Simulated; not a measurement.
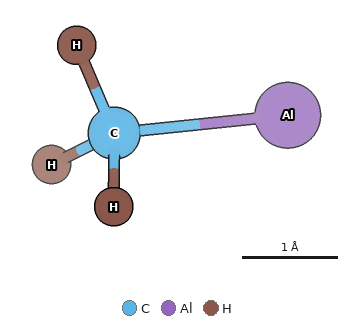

The structure as given in the input (ball-and-stick view, seen at a tilt). Sticks mark near contacts. Bond lengths as drawn: Al–C 1.97 Å and C–H 1.09 Å.

## Geometry relaxation of CH3Al

System: CH3Al.
Method: wB97X-V/def2-SVP, RKS.

Figures and captions count atoms from 1; the log counts them from 0 in places.

Input:
```yaml
crystal:
  periodic: [false, false, false]
  atoms:
    - {symbol: C, position_ang: [0.243800, 1.981800, -1.341400]}
    - {symbol: Al, position_ang: [1.086500, 0.300600, -0.766100]}
    - {symbol: H, position_ang: [-0.701000, 1.751800, -1.844500]}
    - {symbol: H, position_ang: [0.014800, 2.586100, -0.457700]}
    - {symbol: H, position_ang: [0.869800, 2.566000, -2.016900]}
basis:
  gaussian: {orbitals: def2-SVP}
hamiltonian: {xc: {name: wB97X-V}}
relax: {}
```

Machine: 1 thread of Arm Neoverse V2, 24 GiB of memory available, shared host.

Launched with:
```bash
dft run input.yaml --threads 1 --pin off --max-ram 3480MiB --events-out events.jsonl --progress --plain --runs-dir runs
```

What the program printed:
```
The last accepted step is kept in runs//last_step.txt (removed where the run ends without a failure and the disk answers)
Functional definition: wB97X-V
  name "wB97X-V"
  parameter omega = 0.3/bohr
  parameter cx = 0.167
  parameter cx1 = 0.603
  parameter cx2 = 1.194
  parameter css0 = 0.556
  parameter css1 = -0.257
  parameter cos0 = 1.219
  parameter cos1 = -1.850
  parameter b = 6.0
  parameter c = 0.01
  exchange = spin_sum(e_x_unif_sr(omega)*poly(b97_u_x, 1 - cx, cx1, cx2)) + cx*exact_x_sr(omega) + exact_x_lr(omega)
  correlation = spin_sum(e_c_pw_same_spin*poly(b97_u_same, css0, css1))
      + integral(e_c_pw_opposite_spin*poly(b97_u_opposite, cos0, cos1)) + vv10(b, c)
494 factors; integrals over basis functions are off by at most 2.8e-4 eV
175 factors; integrals over basis functions are off by at most 1.2e-6 eV
mean field evaluation 1: about -7674.1165 eV, gradient 3.5e1 eV
mean field evaluation 2: about -7675.5453 eV, gradient 2.7e1 eV
mean field evaluation 4: about -7677.4037 eV, gradient 2.1e-1 eV
mean field evaluation 8: about -7677.4056 eV, gradient 2.1e-3 eV
mean field -7677.40562674 eV, -282.1394528504 hartree, gradient 3.9e-5 eV, S^2 0.000000; 0 other end points of the search recorded, 0 dependent functions left out
the calculation of the forces begins
reference -7677.40562524 eV, -282.1394527950 hartree; 11, 11 occupied and 36, 36 virtual orbitals, 494 factors
relax step   1: F+E_penalty+E_count = -7677.40562674 eV  Δ(F+E_penalty+E_count) = +0.000e0 eV  max|allowed force component| = 4.367e-1 eV/Å  Δτ_max = 0.0000 Å  (22 SCF iters, accepted)
these checks for a lower state are left out or cut short: starts, cluster_reference, orbital_swaps, neighbouring_geometries, increment
494 factors; integrals over basis functions are off by at most 2.9e-4 eV
175 factors; integrals over basis functions are off by at most 1.2e-6 eV
mean field evaluation 16: about -7677.4261 eV, gradient 2.0e-2 eV
mean field -7677.42608245 eV, -282.1402045838 hartree, gradient 1.1e-5 eV, S^2 0.000000; 0 other end points of the search recorded, 0 dependent functions left out
the calculation of the forces begins
reference -7677.42608094 eV, -282.1402045283 hartree; 11, 11 occupied and 36, 36 virtual orbitals, 494 factors
relax step   2: F+E_penalty+E_count = -7677.42608245 eV  Δ(F+E_penalty+E_count) = -2.046e-2 eV  max|allowed force component| = 1.313e-1 eV/Å  Δτ_max = 0.0285 Å  (25 SCF iters, accepted)
these checks for a lower state are left out or cut short: starts, cluster_reference, orbital_swaps, neighbouring_geometries, increment
494 factors; integrals over basis functions are off by at most 3.0e-4 eV
175 factors; integrals over basis functions are off by at most 1.2e-6 eV
mean field -7677.42919483 eV, -282.1403189616 hartree, gradient 1.1e-5 eV, S^2 0.000000; 0 other end points of the search recorded, 0 dependent functions left out
the calculation of the forces begins
reference -7677.42919332 eV, -282.1403189061 hartree; 11, 11 occupied and 36, 36 virtual orbitals, 494 factors
relax step   3: F+E_penalty+E_count = -7677.42919483 eV  Δ(F+E_penalty+E_count) = -3.112e-3 eV  max|allowed force component| = 4.212e-2 eV/Å  Δτ_max = 0.0191 Å  (25 SCF iters, accepted)
these checks for a lower state are left out or cut short: starts, cluster_reference, orbital_swaps, neighbouring_geometries, increment
494 factors; integrals over basis functions are off by at most 3.0e-4 eV
175 factors; integrals over basis functions are off by at most 1.2e-6 eV
mean field -7677.42938339 eV, -282.1403258911 hartree, gradient 1.1e-5 eV, S^2 0.000000; 0 other end points of the search recorded, 0 dependent functions left out
the calculation of the forces begins
reference -7677.42938188 eV, -282.1403258356 hartree; 11, 11 occupied and 36, 36 virtual orbitals, 494 factors
relax step   4: F+E_penalty+E_count = -7677.42938339 eV  Δ(F+E_penalty+E_count) = -1.886e-4 eV  max|allowed force component| = 6.530e-3 eV/Å  Δτ_max = 0.0093 Å  (25 SCF iters, accepted)
494 factors; integrals over basis functions are off by at most 3.0e-4 eV
175 factors; integrals over basis functions are off by at most 1.2e-6 eV
mean field evaluation 32: about -7675.5781 eV, gradient 2.7e1 eV
```

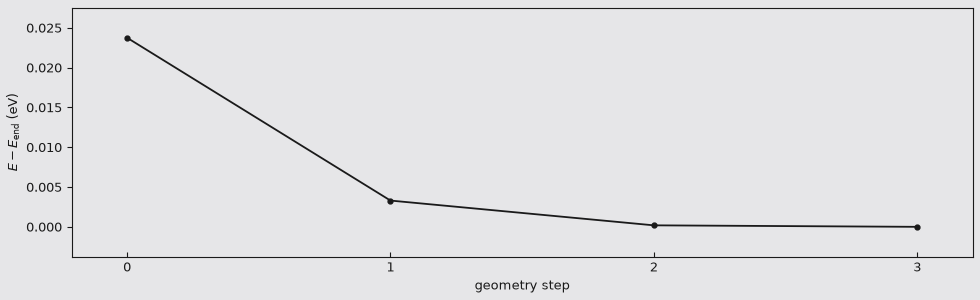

Progress of the relaxation, step by step (the first geometry is step 0 here and step 1 in the log).

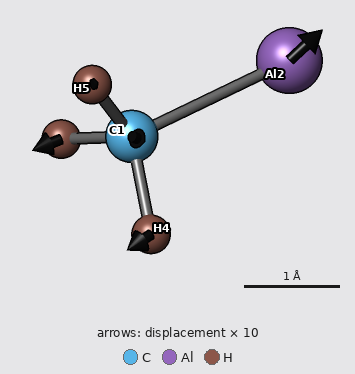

The starting structure with the displacements as black arrows, magnified 10 times (ball-and-stick view, seen at a tilt). The two geometries are laid on each other by the best rigid fit. After 3 geometry steps the energy has fallen by 0.024 eV. The largest force component goes from 0.44 to 0.0065 eV/Å. The largest move after the best rigid fit is that of Al2, 0.049 Å. Largest moves by element: Al 0.049 Å, H 0.034 Å, C 0.023 Å. Among the contacts that change: C1–Al2 1.967 → 1.995 Å, C1–H3 1.095 → 1.108 Å. Among the angles that change: Al2–C1–H3 108.9° → 112.0°, H3–C1–H5 108.9° → 106.8°. (Atoms are counted from 1 in the order of the input.)

```
mean field -7677.42938339 eV, -282.1403258911 hartree, gradient 1.1e-5 eV, S^2 0.000000; 1 other end points of the search recorded, 0 dependent functions left out
the calculation of the forces begins
reference -7677.42938188 eV, -282.1403258356 hartree; 11, 11 occupied and 36, 36 virtual orbitals, 494 factors
Total energy: -7677.42938188 eV, -282.1403258356 hartree
Atom 0 at     0.236655     1.964354    -1.327607 Å, force     0.003494    -0.006530     0.002065 eV/Å
Atom 1 at     1.122354     0.268074    -0.764820 Å, force    -0.001495     0.004088    -0.001685 eV/Å
Atom 2 at    -0.718678     1.778263    -1.857298 Å, force     0.000111     0.001920     0.000030 eV/Å
Atom 3 at     0.001364     2.616712    -0.463357 Å, force    -0.000684     0.001031    -0.001458 eV/Å
Atom 4 at     0.872204     2.558898    -2.013518 Å, force    -0.001427    -0.000509     0.001047 eV/Å
Dipole moment:    -0.084967     0.162897    -0.054091 e Å
```

Trajectory as extended XYZ (Å, eV, eV/Å), 4 frames, from step=1 to step=4:
```
5
Properties=species:S:1:pos:R:3:forces:R:3 step=1 energy=-7677.40563
C     0.2438    1.9818   -1.3414    0.0954  -0.4367   0.2087
Al    1.0865    0.3006   -0.7661    0.1938  -0.3297   0.0983
H    -0.7010    1.7518   -1.8445   -0.3884   0.0484  -0.2459
H     0.0148    2.5861   -0.4577   -0.1220   0.3590   0.2658
H     0.8698    2.5660   -2.0169    0.2212   0.3590  -0.3270
5
Properties=species:S:1:pos:R:3:forces:R:3 step=2 energy=-7677.42608
C     0.2447    1.9711   -1.3356   -0.0245  -0.1313   0.0891
Al    1.1034    0.2782   -0.7613    0.0825  -0.1219   0.0310
H    -0.7102    1.7647   -1.8511   -0.1022   0.0306  -0.0771
H     0.0080    2.6017   -0.4601   -0.0309   0.1138   0.0602
H     0.8680    2.5706   -2.0185    0.0751   0.1088  -0.1031
5
Properties=species:S:1:pos:R:3:forces:R:3 step=3 energy=-7677.42919
C     0.2414    1.9644   -1.3300   -0.0421   0.0109   0.0148
Al    1.1178    0.2656   -0.7611    0.0064   0.0054  -0.0064
H    -0.7162    1.7759   -1.8558    0.0098  -0.0022   0.0012
H     0.0029    2.6136   -0.4636    0.0067  -0.0060  -0.0045
H     0.8680    2.5668   -2.0161    0.0192  -0.0081  -0.0051
5
Properties=species:S:1:pos:R:3:forces:R:3 step=4 energy=-7677.42938
C     0.2367    1.9644   -1.3276    0.0035  -0.0065   0.0021
Al    1.1224    0.2681   -0.7648   -0.0015   0.0041  -0.0017
H    -0.7187    1.7783   -1.8573    0.0001   0.0019   0.0000
H     0.0014    2.6167   -0.4634   -0.0007   0.0010  -0.0015
H     0.8722    2.5589   -2.0135   -0.0014  -0.0005   0.0010
```

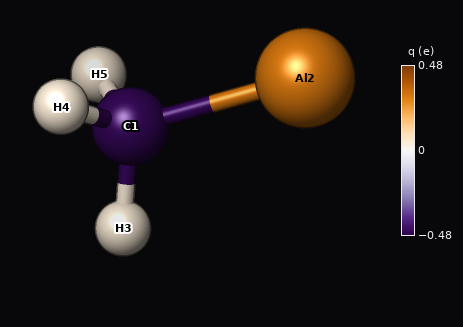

Mulliken charges, as the colour of each atom (ball-and-stick view, seen at a tilt; atoms are numbered from 1 in the order of the input). By element: C −0.46, Al +0.32 and H +0.05 e.

Results in brief:

```csv
quantity,value
outcome,converged
total energy,−282.140326 hartree
basis functions,47
largest force,0.008 eV/Å
SCF solution under orbital rotations,stable
dipole moment,0.92 D
wall time,14 s
peak memory,0.12 GiB
```
